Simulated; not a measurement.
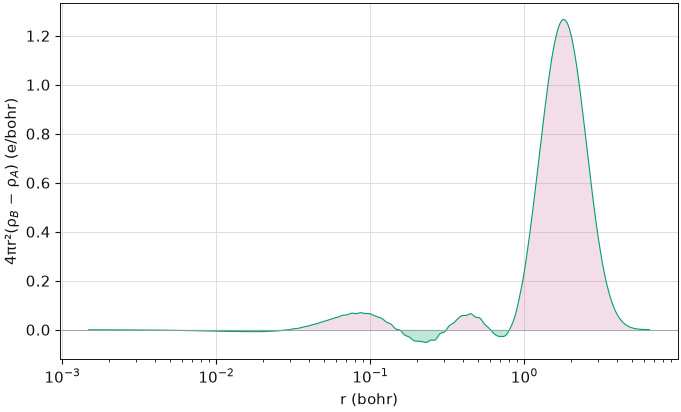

Two charge states of selenium were computed: Se²⁺ in [Ar] 3d10 4s2 4p2 (both spins equally filled); Se⁴⁺ in [Ar] 3d10 4s2. All numbers are computed, not measured: scalar-relativistic Kohn-Sham, PBEsol, spin-polarised, spherical densities, point nucleus (the in-house radial solver).

The plot shows the radial density of run B less that of run A; on the logarithmic r axis, areas aren't charges.

Question: Which run is A and which is B? Where does the charge move?

Answer: A is Se⁴⁺ in [Ar] 3d10 4s2; B is Se²⁺ in [Ar] 3d10 4s2 4p2 (both spins equally filled). B holds 2.0 electrons more than A where the difference is positive (most at r = 1.8 bohr) and hardly less anywhere, a net change of +2. The energy of B less that of A is −73.1 eV.

Of two timed runs behind this, the shorter took 0.23 s of wall time and the longer 0.25 s, on one thread (processor not recorded).
